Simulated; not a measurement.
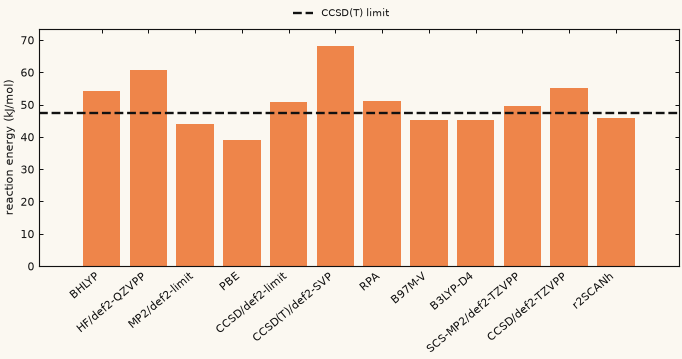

Electronic reaction energy of CH₄FNO₂ (NC(O)(O)F) + HCl (Cl) → CH₂ClFO₂ (OC(O)(F)Cl) + NH₃ (N) (SMILES in brackets) at several levels (functionals in def2-TZVPP unless a basis is named), isolated molecules at PBE0-D4 triple-zeta geometries, minima by their frequencies, no zero-point or thermal terms. The line is frozen-core CCSD(T) at the basis limit (MP2 extrapolated from triple and quadruple zeta, plus CCSD(T) less MP2 in a smaller set). RPA holds a correlation term that converges slowly with the basis, so part of the distance to the limit is basis error. No dispersion term is added to BHLYP, PBE and r2SCANh. The distance of CCSD(T)/def2-SVP, SCS-MP2/def2-TZVPP and CCSD/def2-TZVPP to the limit includes basis error. The limit lies 4.4 kJ/mol from CCSD(T)/def2-TZVPP, so the line itself is uncertain by a part of that.

**What range do the values span, the line included?**

From 39.1 kJ/mol (PBE) to 68.0 kJ/mol (CCSD(T)/def2-SVP).

**Give the values.**

| level | kJ/mol | less CCSD(T) limit |
| --- | --- | --- |
| BHLYP | 54.1 | 6.6 |
| HF/def2-QZVPP | 60.6 | 13.2 |
| MP2/def2-limit | 43.9 | −3.6 |
| PBE | 39.1 | −8.4 |
| CCSD/def2-limit | 50.7 | 3.2 |
| CCSD(T)/def2-SVP | 68.0 | 20.6 |
| RPA | 51.2 | 3.8 |
| B97M-V | 45.2 | −2.3 |
| B3LYP-D4 | 45.1 | −2.4 |
| SCS-MP2/def2-TZVPP | 49.5 | 2.0 |
| CCSD/def2-TZVPP | 55.1 | 7.6 |
| r2SCANh | 45.8 | −1.7 |
| CCSD(T) limit | 47.5 | 0.0 |
